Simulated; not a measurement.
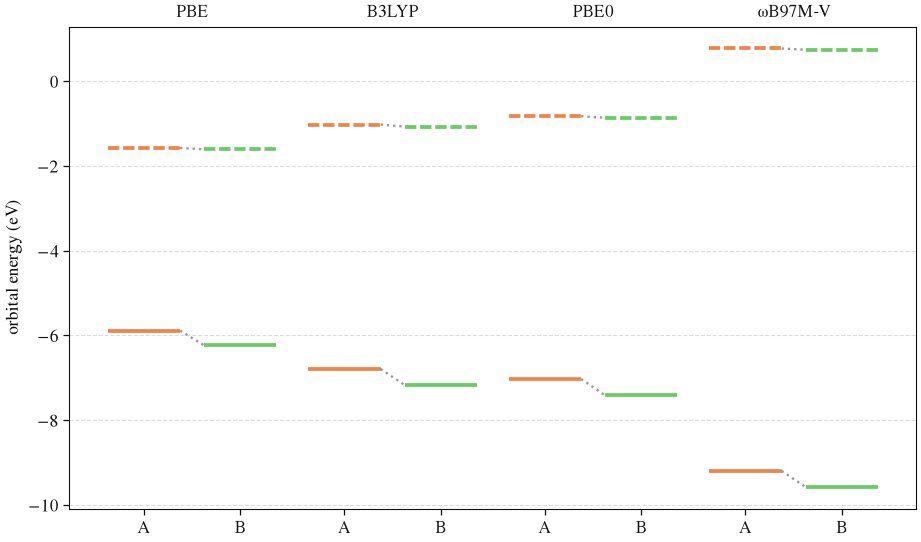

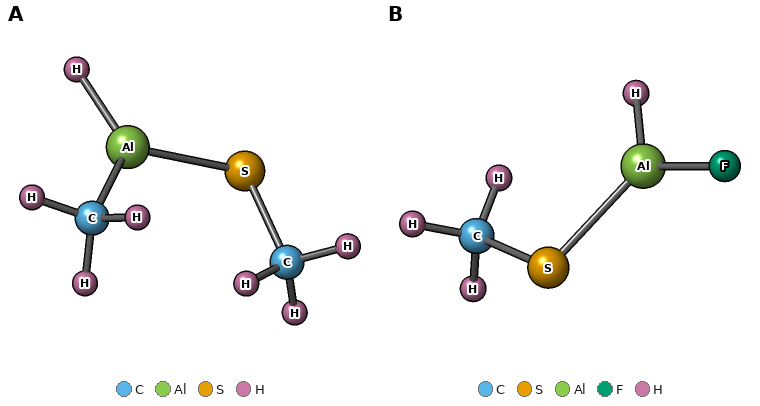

One change: A, C₂H₇AlS (SMILES [CH3][AlH][S]C), becomes B, CH₄AlFS (SMILES C[S][AlH][F]). CH₃ on Al is replaced by F. HOMO (solid) and LUMO (dashed) computed in def2-TZVPP at PBE0-D4/def2-TZVP geometries, both minima by their frequencies, gas phase. Empty levels above zero depend strongly on the basis.

What does the change do to HOMO and LUMO?

Answer. PBE: the HOMO falls by 0.35 eV, the LUMO falls by 0.03 eV, and the separation goes from 4.31 to 4.63 eV. B3LYP: the HOMO falls by 0.38 eV, the LUMO falls by 0.05 eV, and the separation goes from 5.77 to 6.10 eV. PBE0: the HOMO falls by 0.39 eV, the LUMO falls by 0.04 eV, and the separation goes from 6.20 to 6.55 eV. ωB97M-V: the HOMO falls by 0.38 eV, the LUMO falls by 0.03 eV, and the separation goes from 9.97 to 10.32 eV.

Do the functionals agree on the effect?

Answer. They agree on the direction for both levels; the HOMO shift lies between −0.39 and −0.35 eV and the LUMO shift between −0.05 and −0.03 eV, while the separations themselves differ by up to 5.7 eV between functionals.

Caveats: one conformer of each flexible molecule.
